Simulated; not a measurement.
**BH5OSi2 (SMILES [SiH3][SiH]1BO1): density, localisation and related maps**

```xyz
9

Si   -0.6455    0.9954   -1.1354
Si    0.1122   -0.8602    0.0552
B     0.5828   -0.8648    1.9042
O     1.5300   -0.4833    1.0438
H    -1.9673    0.6652   -1.7334
H    -0.7998    2.1437   -0.2055
H     0.2940    1.3654   -2.2278
H     0.3981   -2.0373   -0.8074
H     0.5840   -0.9704    3.0890
```

Geometry: PBE0-D4/def2-TZVP.

Computed with an electronic-structure code, RKS PBE0-D4/def2-TZVPP.

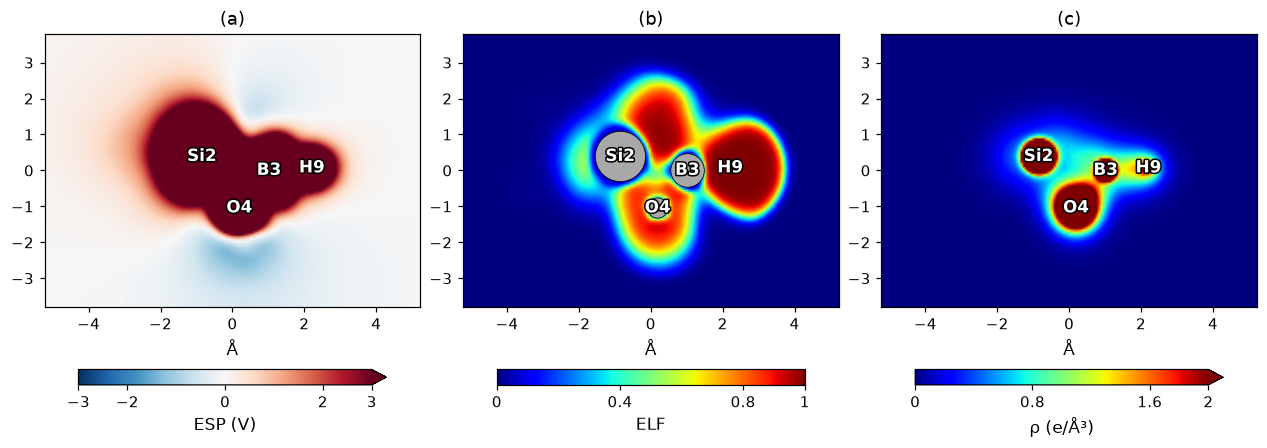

Figure 1. (a) electrostatic potential; (b) ELF; (c) electron density on the plane of atoms O4, B3 and H9. Grey discs cover the atomic cores in the ELF map.

**Read the bonding off the picture.**

The plane passes through Si, B, O and H nuclei.
B–O (1.34 Å): ρ is about 2.3 e/Å³ halfway; the ELF peaks at about 0.85 between the atoms, as expected for a polar covalent bond.
Si–O (1.77 Å): ρ at the midpoint is about 0.91 e/Å³; the ELF peaks at about 0.80 between the atoms (a shared but strongly polarised pair).
Si–B (1.91 Å): ρ is about 0.73 e/Å³ halfway; the ELF peaks at about 0.70 between the atoms.
B–H (1.19 Å): ρ is about 1.3 e/Å³ halfway; the ELF climbs to about 1 towards the hydrogen, as it does in any bond to H; an ordinary covalent bond to hydrogen.
The ELF also peaks beside O4, away from the bonds: lone-pair regions.
In this plane, outside the dense part of the molecule, the potential is most negative (−1.3 V) near O4.

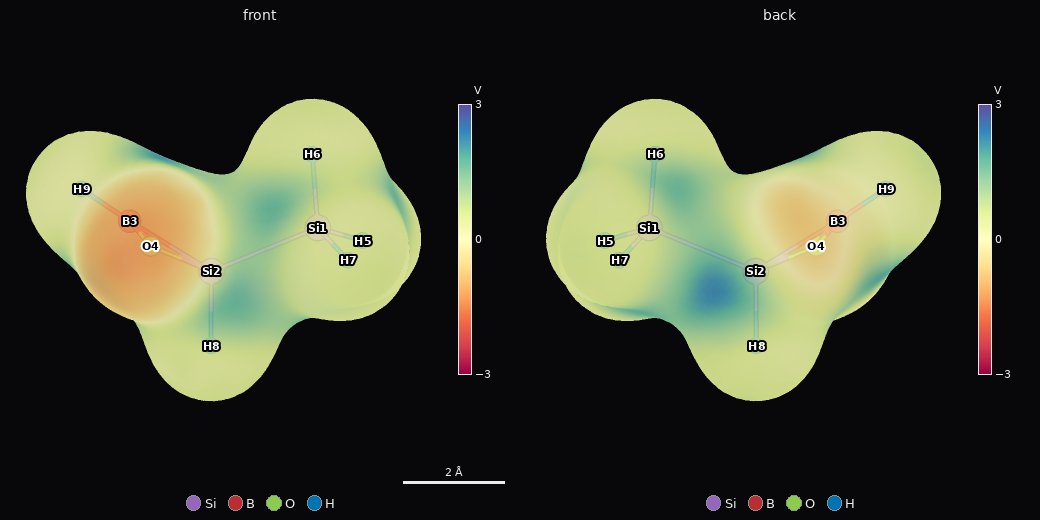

Figure 2. The molecular electrostatic potential painted on the density surface at 0.004 e/bohr³, seen from the front and from behind; red is negative and blue positive.

**Describe the electrostatic potential map.**

The most negative region (about −1.3 V) lies over O4, the most positive (about +2.3 V) over Si2. O4 is a likely acceptor of a hydrogen bond.

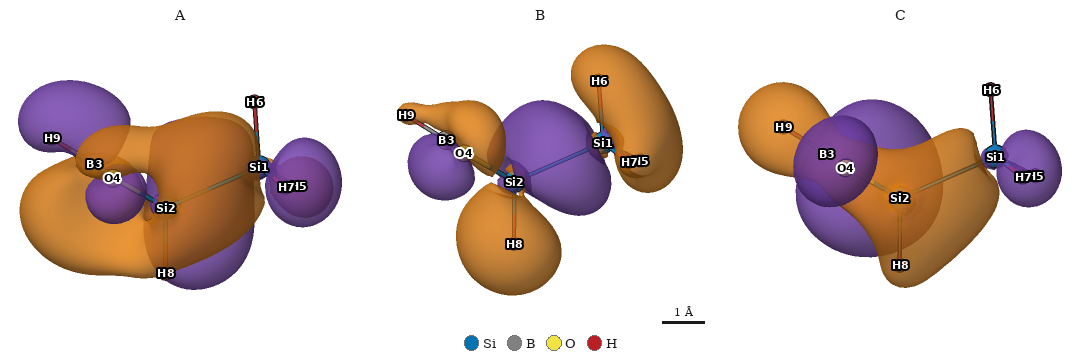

Figure 3. Three frontier orbitals at ±0.06 Å⁻³ᐟ² (orange and purple are the two phases), in no order.

**Which picture is the HOMO−1, the HOMO and the LUMO?**

B is the HOMO−1 (−8.54 eV). Its weight (Hirshfeld) is mainly on Si2 (about 30 %), Si1 (about 30 %), H8 (about 15 %) and O4 (about 10 %). C is the HOMO (−6.97 eV). Its weight (Hirshfeld) is mainly on Si2 (about 40 %), B3 (about 25 %), O4 (about 20 %) and Si1 (about 5 %). A is the LUMO (−1.18 eV). It lies mainly on Si2 (about 35 %), B3 (about 20 %), Si1 (about 15 %) and O4 (about 10 %).

**What is the HOMO–LUMO gap?**

5.79 eV between the orbital energies.

Time and hardware: the PBE0-D4/def2-TZVPP single point behind this (9 atoms in its input) needed 3.3 s of wall time on 2 threads of Arm Neoverse V2. Launch command: `dft run in.yaml --threads 2 --pin off --events-out ev --progress --plain --max-ram 4352MiB`. The host was shared, so the time is rough. The program was a development build.
